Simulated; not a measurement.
# What KCaF3 (model cell, started as cubic perovskite with Ca in the octahedra) distorts into

Aim: this structure of KCaF3 (model cell, started as cubic perovskite with Ca in the octahedra) is to be tested for unstable modes, and one is followed downhill.

Calculated with an electronic-structure code; DFT LDA, scalar-relativistic, plane waves, PAW.

The structure was built from a prototype and need not be the compound's stable phase.

### Step 1. Set-up

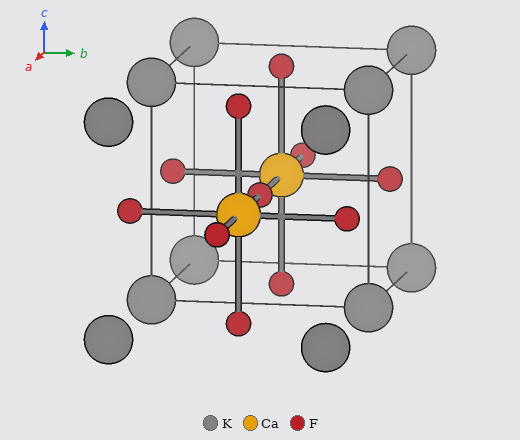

The cell as given, slightly off an axis (potassium grey, calcium orange, fluorine red). 2×1×1 cells are drawn. Some periodic images of atoms are drawn too.

Coordinates:

```cif
data_structure
_symmetry_space_group_name_H-M 'Pm-3m'
_symmetry_Int_Tables_number 221
_cell_length_a 4.3207
_cell_length_b 4.3207
_cell_length_c 4.3207
_cell_angle_alpha 90.000
_cell_angle_beta 90.000
_cell_angle_gamma 90.000
_cell_volume 80.66
loop_
_atom_site_label
_atom_site_type_symbol
_atom_site_symmetry_multiplicity
_atom_site_Wyckoff_symbol
_atom_site_fract_x
_atom_site_fract_y
_atom_site_fract_z
_atom_site_occupancy
K1 K 1 a 0.00000 0.00000 0.00000 1
Ca1 Ca 1 b 0.50000 0.50000 0.50000 1
F1 F 3 c 0.50000 0.50000 0.00000 1
```

### Step 2. Phonons on a q mesh

The cell comes from relaxations at this level that are not shown. Stability and thermal properties need the whole zone. Linear response on a 4×4×4 q mesh gives force constants as far as a supercell of that size would, and the tensors from the zone-centre run are typed in so that the long-range dipole term is interpolated apart.

Contents of input.yaml:

```yaml
crystal:
  lattice:
    - [4.3207109843, 0.0, 0.0]
    - [0.0, 4.3207109843, 0.0]
    - [0.0, 0.0, 4.3207109843]
  atoms:
    - { symbol: K, position: [0.0, 0.0, 0.0] }
    - { symbol: Ca, position: [0.5, 0.5, 0.5] }
    - { symbol: F, position: [0.5, 0.5, 0.0] }
    - { symbol: F, position: [0.5, 0.0, 0.5] }
    - { symbol: F, position: [0.0, 0.5, 0.5] }
kpoints:
  mp_grid: { grid: [8, 8, 8] }
hamiltonian:
  xc: lda
scf:
  occupations: { method: fixed }
output:
  eigenvalues: true
phonons:
  method: dfpt
  qmesh: [4, 4, 4]
  temperatures: { t_max: 1000, t_step: 50 }
  qpath:
    path:
      - [[0.0, 0.0, 0.0], [0.0, 0.5, 0.0], [0.5, 0.5, 0.0], [0.0, 0.0, 0.0], [0.5, 0.5, 0.5], [0.0, 0.5, 0.0]]
      - [[0.5, 0.5, 0.5], [0.5, 0.5, 0.0]]
    npoints: 10
  non_analytic_term:
    high_frequency_dielectric_tensor: [[2.1384, 0.0, 0.0], [0.0, 2.1384, 0.0], [0.0, 0.0, 2.1384]]
    born_effective_charges:
      - { species: K, tensor: [[1.1867, 0.0, 0.0], [0.0, 1.1867, 0.0], [0.0, 0.0, 1.1867]] }
      - { species: Ca, tensor: [[2.343, 0.0, 0.0], [0.0, 2.343, 0.0], [0.0, 0.0, 2.343]] }
      - { species: F, tensor: [[-0.9112, 0.0, 0.0], [0.0, -0.9112, 0.0], [0.0, 0.0, -1.7073]] }
      - { species: F, tensor: [[-0.9112, 0.0, 0.0], [0.0, -1.7073, 0.0], [0.0, 0.0, -0.9112]] }
      - { species: F, tensor: [[-1.7073, 0.0, 0.0], [0.0, -0.9112, 0.0], [0.0, 0.0, -0.9112]] }
    source: "zone-centre run at this cell"
```

Started as:

```console
> dft run input.yaml --threads 4 --pin off --max-ram 14336MiB --backend cpu --events-out ev --progress --plain --runs-dir out
```

Numbers of over 12 decimals in the logs are rounded to 6 here.

The log of the run:

```text
Engine: dft, aarch64-unknown-linux-gnu
Pseudopotentials: kind: paw
Pseudopotential: K, paw, valence charge 9, recommended cutoff 420 eV (normal), K.paw
Pseudopotential: Ca, paw, valence charge 10, recommended cutoff 420 eV (normal), Ca.paw
Pseudopotential: F, paw, valence charge 7, recommended cutoff 420 eV (normal), F.paw
Functional definition: SPW92
  exchange = slater_x
  correlation = pw_c
Crystal: 5 atoms, lattice volume = 80.661 Å³
Basis set: ecut = 420 eV, 1575 PW (Γ), exchange–correlation on 60×60×60 points (8 copies of the dense FFT grid, shifted against one another)
Bands: 25, of which v1, the nominal top of the filled ones, is band 20 counted from 1 (19 counted from 0)
Symmetry: 48 space group operations
k-points: 35 of 512
Non-local potential: K, projectors of the file, l = 0: 3, l = 1: 2, l = 2: 2
Non-local potential: Ca, projectors of the file, l = 0: 3, l = 1: 2, l = 2: 2
Non-local potential: F, projectors of the file, l = 0: 2, l = 1: 2, l = 2: 1
PAW form: soft (Blöchl's): semilocal exchange-correlation on the pseudo side does not see the compensation charge
PAW frozen core: K, regenerated for the run's functional, and the local potential with it (the file was generated under x = pbe(κ = 0.804, μ = 0.219515), c = pbe(β = 0.066725))
PAW frozen core: Ca, regenerated for the run's functional, and the local potential with it (the file was generated under x = pbe(κ = 0.804, μ = 0.219515), c = pbe(β = 0.066725))
PAW frozen core: F, regenerated for the run's functional, and the local potential with it (the file was generated under x = pbe(κ = 0.804, μ = 0.219515), c = pbe(β = 0.066725))
PAW one-centre angular grid: K, 110 points (default); XC on 64 Gauss nodes
PAW one-centre angular grid: Ca, 110 points (default); XC on 64 Gauss nodes
PAW one-centre angular grid: F, 110 points (default); XC on 64 Gauss nodes
Initial density: superposition of atomic densities (neutral atoms: chi_scale 0, normalization atom), corrected by the library's trained network
Initial wavefunctions: pseudopotential atomic-orbital guess
Functional: x = slater, c = lda
SCF iter   1: F=—  HF=-5659.179344 eV  |F-HF|=—  |Δ(HF+E_count)|=         —  Δρ=1.76e-2  dr2=1.82e-1  ethr=1.77e-3  ⟨swp⟩=4.9  Hψ=3515  notcnv=0  defer=71
preconditioner: auto → Resta (q_TF=auto, 2.427 Å⁻¹)  ε∞=3.0  [insulator: Δε(μ)=6.017 eV  Ē_g=18.187 eV  n_scr=18 (ndim 8)  ℏωp=25.5 eV  f_vac=0.081  ε∞_Penn≈3.0]
SCF iter   2: F=—  HF=-5659.130656 eV  |F-HF|=—  |Δ(HF+E_count)|=   4.87e-2  Δρ=5.79e-3  dr2=9.38e-3  ethr=4.55e-4  ⟨swp⟩=2.1  Hψ=1670  notcnv=0  defer=80
SCF iter   3: F=—  HF=-5659.127930 eV  |F-HF|=—  |Δ(HF+E_count)|=   2.73e-3  Δρ=2.15e-3  dr2=2.10e-3  ethr=2.35e-5  ⟨swp⟩=2.1  Hψ=1338  notcnv=0  defer=97
SCF iter   4: F=—  HF=-5659.127330 eV  |F-HF|=—  |Δ(HF+E_count)|=   5.99e-4  Δρ=3.80e-4  dr2=8.17e-5  ethr=5.26e-6  ⟨swp⟩=3.1  Hψ=1526  notcnv=0  defer=99
SCF iter   5: F=—  HF=-5659.127320 eV  |F-HF|=—  |Δ(HF+E_count)|=   1.06e-5  Δρ=4.12e-5  dr2=1.34e-6  ethr=2.04e-7  ⟨swp⟩=2.0  Hψ=1518  notcnv=0  defer=80
SCF iter   6: F=—  HF=-5659.127319 eV  |F-HF|=—  |Δ(HF+E_count)|=   8.58e-7  Δρ=4.61e-6  dr2=2.55e-8  ethr=3.35e-9  ⟨swp⟩=2.2  Hψ=1398  notcnv=0  defer=48
SCF iter   7: F=—  HF=-5659.127319 eV  |F-HF|=—  |Δ(HF+E_count)|=   2.07e-9  Δρ=1.01e-6  dr2=1.51e-9  ethr=6.37e-11  ⟨swp⟩=2.9  Hψ=1608  notcnv=0  defer=48
SCF iter   8: F=—  HF=-5659.127319 eV  |F-HF|=—  |Δ(HF+E_count)|=  1.82e-10  Δρ=3.25e-7  dr2=5.63e-11  ethr=3.77e-12  ⟨swp⟩=2.0  Hψ=1242  notcnv=0  defer=48
SCF iter   9: F=-5659.127319 eV  HF=-5659.127319 eV  |F-HF|=0.00e0  |Δ(HF+E_count)|=  3.64e-12  Δρ=3.32e-8  dr2=6.85e-13  ethr=1.00e-12  ⟨swp⟩=11.6  Hψ=5821  notcnv=0
SCF 1 converged in 9 iterations: F = -5659.127319 eV  dr2 = 6.85e-13
  greatest PAW one-centre occupation: 0.996 electrons in one spin orbital (limit 2), on the Ca atom at site 1 (counted from 0), in its partial waves of l = 0
NSCF: frozen V_eff on 35 k-points
NSCF: frozen V_eff on 125 k-points
DFPT response loops at q = (0, 0, 0) (fractional): preconditioner auto → none (the input reference at scf.mixing.eps_inf says where Resta's filter doesn't serve); β = 0.50; Broyden in place of MSR1
NSCF: frozen V_eff on 400 k-points
DFPT response loops at q = (0, 0, 0.25) (fractional): mixed as the last ones told, above
NSCF: frozen V_eff on 250 k-points
DFPT response loops at q = (0, 0, -0.5) (fractional): preconditioner auto → Resta (q_TF=auto, 2.427 Å⁻¹)  ε∞=3.1 (no band partly filled); β = 1.00, the filter's whole step (`scf.mixing.beta` (0.50) is not read by the response loops at its default; to damp them type it under 1.00, their step now; it binds the ground state too); Broyden in place of MSR1
NSCF: frozen V_eff on 640 k-points
DFPT response loops at q = (0, 0.25, 0.25) (fractional): preconditioner auto → none (the input reference at scf.mixing.eps_inf says where Resta's filter doesn't serve); β = 0.50; Broyden in place of MSR1
NSCF: frozen V_eff on 400 k-points
DFPT response loops at q = (0, 0.25, -0.5) (fractional): mixed as the last ones told, above
NSCF: frozen V_eff on 250 k-points
DFPT response loops at q = (0, -0.5, -0.5) (fractional): mixed as the last ones told, above
NSCF: frozen V_eff on 1024 k-points
DFPT response loops at q = (0.25, 0.25, 0.25) (fractional): mixed as the last ones told, above
NSCF: frozen V_eff on 640 k-points
DFPT response loops at q = (0.25, 0.25, -0.5) (fractional): mixed as the last ones told, above
NSCF: frozen V_eff on 400 k-points
DFPT response loops at q = (0.25, -0.5, -0.5) (fractional): mixed as the last ones told, above
NSCF: frozen V_eff on 250 k-points
DFPT response loops at q = (-0.5, -0.5, -0.5) (fractional): mixed as the last ones told, above
SCF converged after 9 iterations
Free energy (F): -5659.127319 eV
Harris-Foulkes:  -5659.127319 eV  (|F-HF|=0.00e0)
Internal energy: -5659.127319 eV  (E = F + TS)
E sigma→0 (E₀):  -5659.127319 eV
Fermi energy:    1.544479 eV
--- Per-component energies (eV) ---
  E_band       = -338.338126
  E_kinetic    = 1151.599570
  E_local      = -3106.111503  (includes V_loc(G=0)·N_el)
  E_nonlocal   = 309.725861
  E_hartree    = 1122.011109
  E_xc         = -504.815399
  E_vxc        = -639.907548  (∫ρ·V_xc dr)
  E_paw        = -2121.684986  (= ΣΔE_a)
  E_vpaw       = -297.672764  (= ΣTr[D̂ρ^β])
  E_aug_tail   = 0.006043  (compensation charges beyond the density's cutoff)
  E_ewald      = -2510.738434
  E_core_change = 0.880421  (= ΣΔE_core)
  E_smearing   = -0.000000  (= −TS)
  E_closure    = -0.000000  (closes the sum)
  Σ components = -5659.127319   (vs F -5659.127319, Δ=0.00e0)
--- Band table (eV; the first three rows and the last of 35) ---
  k-point 0: bands = [... 16 lower, 1.0821, 1.4414, 1.4414, 1.4414, 7.8552, 10.5977, 10.5977, 10.5977, ... 1 higher]
  k-point 1: bands = [... 16 lower, 1.0569, 1.2526, 1.4280, 1.4280, 8.0789, 10.6541, 10.7237, 10.7237, ... 1 higher]
  k-point 2: bands = [... 16 lower, 0.9689, 0.9977, 1.4003, 1.4003, 8.6751, 10.8053, 11.0047, 11.0535, ... 1 higher]
  k-point 34: bands = [... 16 lower, 0.0520, 1.5445, 1.5445, 1.5445, 11.4399, 11.4399, 11.4399, 12.1453, ... 1 higher]
--- Phonons (Γ-DFPT): 4 representative perturbations + reference (Σ response iterations 12) ---
  ASR residual: 1.290e-5 → 0.000e0 eV/Å²; symmetrization residual: 3.597e-6 eV/Å²
  ASR residual per site (eV/Å²): 1.11e-5 1.29e-5 6.21e-6 6.21e-6 6.21e-6
  Γ frequencies (cm⁻¹): -65.61 -65.61 -65.61 -14.95 -14.95 -14.95 0.00 0.00 0.00 173.75 173.75 173.75 471.51 471.51 471.51
--- Phonons (arbitrary-q DFPT): 10 irreducible q on the 4×4×4 mesh ---
  q = [0.0000, 0.0000, 0.0000] (star 1, of the zone-centre solve; hermiticity 6.27e-7, symmetrization 5.91e-13): -65.61 -65.61 -65.61 -14.95 -14.95 -14.95 -0.00 -0.00 0.00 173.75 173.75 173.75 471.51 471.51 471.51
  q = [0.0000, 0.0000, 0.2500] (star 6, 9 solved perturbations in 1560 linear systems a pass and spin channel, the states on 200 of 512 k-point pairs; hermiticity 7.35e-7, symmetrization 1.26e-13): -59.33 -59.33 -18.70 -18.70 36.36 64.12 64.12 92.84 139.47 163.41 163.41 274.80 471.33 471.33 532.46
  q = [0.0000, 0.0000, -0.5000] (star 3, 9 solved perturbations in 975 linear systems a pass and spin channel, the states on 125 of 512 k-point pairs; hermiticity 4.32e-7, symmetrization 1.98e-13): -50.14 -50.14 -28.18 -28.18 53.21 102.21 102.21 112.69 145.22 145.22 148.80 366.33 471.15 471.15 487.63
  q = [0.0000, 0.2500, 0.2500] (star 12, 9 solved perturbations in 2460 linear systems a pass and spin channel, the states on 320 of 512 k-point pairs; hermiticity 6.12e-7, symmetrization 2.90e-14): -78.21 -59.83 -49.86 25.13 58.35 59.42 99.89 112.70 154.10 154.26 251.52 271.00 457.18 471.15 536.12
  q = [0.0000, 0.2500, -0.5000] (star 12, 15 solved perturbations on 200 of 512 k-point pairs; hermiticity 4.30e-7, symmetrization 1.06e-14): -88.43 -55.42 -45.47 -33.26 49.84 94.93 114.27 122.27 138.00 176.94 249.26 353.13 444.48 470.97 513.91
  q = [0.0000, -0.5000, -0.5000] (star 3, 9 solved perturbations in 975 linear systems a pass and spin channel, the states on 125 of 512 k-point pairs; hermiticity 4.87e-7, symmetrization 4.11e-14): -111.33 -71.15 -71.15 30.04 83.53 83.53 125.60 129.42 129.42 197.73 340.02 340.02 428.07 470.79 507.92
  q = [0.2500, 0.2500, 0.2500] (star 8, 4 solved perturbations in 1376 linear systems a pass and spin channel, the states on 512 of 512 k-point pairs; hermiticity 3.91e-7, symmetrization 6.67e-14): -79.54 -72.15 -72.15 -30.73 -30.73 57.89 141.40 141.40 160.77 244.20 244.20 267.64 456.92 456.92 541.06
  q = [0.2500, 0.2500, -0.5000] (star 12, 9 solved perturbations in 2460 linear systems a pass and spin channel, the states on 320 of 512 k-point pairs; hermiticity 3.61e-7, symmetrization 1.19e-13): -92.07 -83.05 -66.46 -47.40 -35.25 42.78 148.70 165.46 180.34 234.80 249.11 343.32 440.07 456.66 528.04
  q = [0.2500, -0.5000, -0.5000] (star 6, 9 solved perturbations in 1560 linear systems a pass and spin channel, the states on 200 of 512 k-point pairs; hermiticity 3.12e-7, symmetrization 2.82e-13): -111.98 -88.01 -88.01 -39.69 -39.69 -25.89 172.37 172.37 195.54 233.63 333.24 333.24 427.93 449.16 524.22
  q = [-0.5000, -0.5000, -0.5000] (star 1, 4 solved perturbations in 350 linear systems a pass and spin channel, the states on 125 of 512 k-point pairs; hermiticity 1.03e-7, symmetrization 1.68e-13): -112.62 -112.62 -112.62 -49.13 -49.13 -49.13 193.81 193.81 193.81 325.95 325.95 325.95 427.79 427.79 523.08
  sum rule: each row above includes the acoustic sum rule's correction from the zone centre's row sums; it moved no ω² by more than (0.30 cm⁻¹)²
  mesh force constants: q→R imaginary residual 7.55e-19; ASR residual 1.290e-5 → 0.000e0 eV/Å²; symmetrization residual 1.066e-14 eV/Å²
  interpolated dispersion: 63 rows × 15 modes
  density of states and harmonic sums: on the 16×16×16 q-mesh, interpolated from the force constants of a 4×4×4 supercell (with the dipole–dipole term of supplied tensors)
  largest difference from the sums on the solved wave vectors: F 9.69e-2 eV, S 1.21e-4 and C_V 2.38e-5 eV/K
  zero-point energy: 0.167737 eV/cell   skipped modes (ω ≤ 0): 686, of them read as no rigid motion or as one in doubt: 683 (4.098e0 modes/cell left out, lowest -112.62 cm⁻¹)   left out of the sums: 2.73e-1 of the cell's modes: C_V's classical limit lies that fraction below 3 k_B per atom; for a crystal, a wire or a layer, F and S can be off by more, and a phonons.interpolated_qmesh denser along its periods is the remedy for the sampling
```

The job ended after 12 min (4 threads of Arm Neoverse V1, shared host; peak memory 2.4 GiB).

Numbers from this step:

```
gap on the k-mesh                                       : 6.311 eV
volume per atom                                         : 16.13 Å³
sum-rule residual before enforcement                    : 1.29e-5 eV/Å²
lowest frequency on the path                            : -112.6 cm⁻¹
point group                                             : m-3m
highest frequency on the path or at a solved wavevector : 555.6 cm⁻¹
highest optical mode at the zone centre (no LO-TO term) : 471.5 cm⁻¹
lowest optical zone-centre mode                         : -65.61 cm⁻¹
lowest mode on the q mesh (acoustic modes at Γ apart)   : -112.6 cm⁻¹
```

Frequencies (cm⁻¹) solved at each irreducible wavevector; negative means imaginary. Frequencies by wavevector, by row:

```csv
q in reciprocal lattice units,star,mode 1,mode 2,mode 3,mode 4,mode 13,mode 14,mode 15
0 0 0,1,-65.6,-65.6,-65.6,-14.9,471.5,471.5,471.5
0 0 0.25,6,-59.3,-59.3,-18.7,-18.7,471.3,471.3,532.5
0 0 -0.5,3,-50.1,-50.1,-28.2,-28.2,471.1,471.1,487.6
0 0.25 0.25,12,-78.2,-59.8,-49.9,25.1,457.2,471.1,536.1
0 0.25 -0.5,12,-88.4,-55.4,-45.5,-33.3,444.5,471,513.9
0 -0.5 -0.5,3,-111.3,-71.2,-71.2,30,428.1,470.8,507.9
0.25 0.25 0.25,8,-79.5,-72.2,-72.2,-30.7,456.9,456.9,541.1
0.25 0.25 -0.5,12,-92.1,-83,-66.5,-47.4,440.1,456.7,528
0.25 -0.5 -0.5,6,-112,-88,-88,-39.7,427.9,449.2,524.2
-0.5 -0.5 -0.5,1,-112.6,-112.6,-112.6,-49.1,427.8,427.8,523.1
```

Interpolated from a 4×4×4 q mesh, with the LO-TO term (at Γ the limit along the path; where Γ stands inside the path, tables give the limit on arrival). The phonon branches at the labelled points (cm⁻¹):

| point | branch 1 | branch 2 | branch 3 | branch 4 | branch 12 | branch 13 | branch 14 | branch 15 |
| --- | --- | --- | --- | --- | --- | --- | --- | --- |
| Γ | -66 | -66 | -15 | -15 | 212 | 472 | 472 | 556 |
| X | -50 | -50 | -28 | -28 | 366 | 471 | 471 | 488 |
| M | -111 | -71 | -71 | 30 | 340 | 428 | 471 | 508 |
| Γ | -66 | -66 | -15 | -15 | 212 | 472 | 472 | 556 |
| R | -113 | -113 | -113 | -49 | 326 | 428 | 428 | 523 |
| X | -50 | -50 | -28 | -28 | 366 | 471 | 471 | 488 |
| jump to R | -113 | -113 | -113 | -49 | 326 | 428 | 428 | 523 |
| M | -111 | -71 | -71 | 30 | 340 | 428 | 471 | 508 |

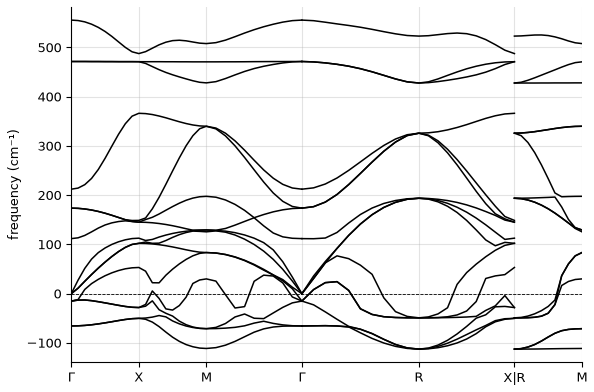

Phonon branches along the path.

Symmetry leaves 10 wavevectors to solve. The lowest mode among them, the acoustic zeros apart, lies at q = (-0.5, -0.5, -0.5) and is imaginary, 112.6i cm⁻¹, so the energy falls along it.

### Step 3. The mode frozen in, largest atomic shift 0 Å

The mode followed lies at q = (-0.5, -0.5, -0.5) with frequency 112.6i cm⁻¹ and is 3-fold degenerate, the softest among the wavevectors solved. At small amplitude the distorted cell has space group no. 140 by a symmetry search on the positions. The undistorted cell that holds it gives the zero of energy on the same k mesh.

System of this step: KCaF3 (model cell, started as cubic perovskite with Ca in the octahedra). The structure is cubic, space group Pm-3m (No. 221). Conventional cell: a = 4.321 Å, b = 4.321 Å, c = 4.321 Å, α = 90.00°, β = 90.00°, γ = 90.00°. K has 12 F at 3.06 Å nearest. Nearest to Ca lie 6 F at 2.16 Å. Nearest to F lie 2 Ca at 2.16 Å and 4 K at 3.06 Å. Farther neighbours and most contacts between anions are not listed.

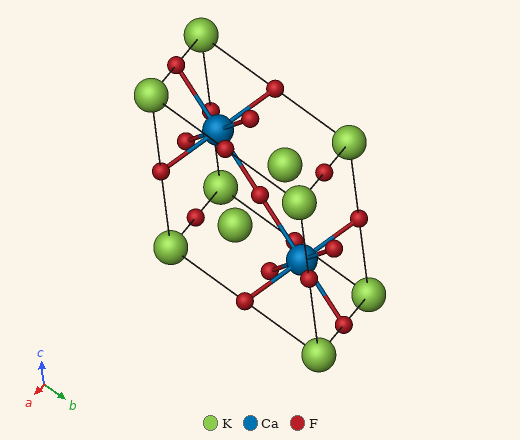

The cell of this step (potassium green, calcium blue, fluorine red). Some periodic images of atoms are drawn too.

Contents of input.yaml:

```yaml
crystal:
  lattice:
    - [4.3207109843, 4.3207109843, 0.0]
    - [4.3207109843, 0.0, 4.3207109843]
    - [4.3207109843, 0.0, -4.3207109843]
  atoms:
    - { symbol: K, position: [0.0, 0.0, 0.0] }
    - { symbol: K, position: [0.0, 0.5, 0.5] }
    - { symbol: Ca, position: [0.5, 0.25, 0.75] }
    - { symbol: Ca, position: [0.5, 0.75, 0.25] }
    - { symbol: F, position: [0.5, 0.5, 0.5] }
    - { symbol: F, position: [0.5, 0.0, 0.0] }
    - { symbol: F, position: [0.0, 0.0, 0.5] }
    - { symbol: F, position: [0.0, 0.5, 0.0] }
    - { symbol: F, position: [0.5, 0.0, 0.5] }
    - { symbol: F, position: [0.5, 0.5, 0.0] }
kpoints:
  mp_grid: { grid: [6, 6, 6] }
hamiltonian:
  xc: lda
scf:
  occupations: { method: gaussian, width: 0.02 }
output:
  forces: true
  stress: true
  eigenvalues: true
```

The log of the run:

```text
[...]
Crystal: 10 atoms, lattice volume = 161.323 Å³
Basis set: ecut = 420 eV, 3143 PW (Γ)
Bands: 50, of which v1, the nominal top of the filled ones, is band 40 counted from 1 (39 counted from 0)
Symmetry: 96 space group operations
[...]
k-points: 16 of 216
[...]
k-point 0: bands = [... 36 lower, 1.4414, 1.5445, 1.5445, 1.5445, 7.8552, 10.5978, 10.5978, 10.5978, ... 5 higher]
  k-point 1: bands = [... 36 lower, 1.3669, 1.4886, 1.4886, 1.5121, 8.1516, 10.7052, 10.7052, 10.7891, ... 5 higher]
  k-point 2: bands = [... 36 lower, 1.2255, 1.3539, 1.3539, 1.4245, 8.9243, 10.8920, 10.9849, 10.9849, ... 5 higher]
  k-point 15: bands = [... 36 lower, 1.2031, 1.2451, 1.3268, 1.4497, 10.2784, 10.8479, 10.9655, 11.1593, ... 5 higher]
[key lines of the parts left out:]
SCF converged after 7 iterations
Free energy (F): -11318.254412 eV
Fermi energy:    4.699889 eV
P = ⅓ Tr σ = -0.0068 GPa (-0.068 kbar)
```

Elapsed: 3.1 s, on 4 threads; peak memory 0.51 GiB.

Numbers from this step:

```yaml
pressure: -0.006801 GPa
energy_from_the_undistorted_cell: 0 meV/atom
```

At this level the gap is 6.31 eV on the k-mesh of the self-consistent run, which can miss the band edges.

(Continued in part 2 of 3.)

[Logs are printed without paths, hosts, clocks, repeated set-up lines and the standing remarks that a program may print on its own settings, such as how far it seeks lower states.]

[Hosts, paths, dates, database ids (printed as entryN), source tags and the programs' standing remarks are cut or masked in the printed files.]
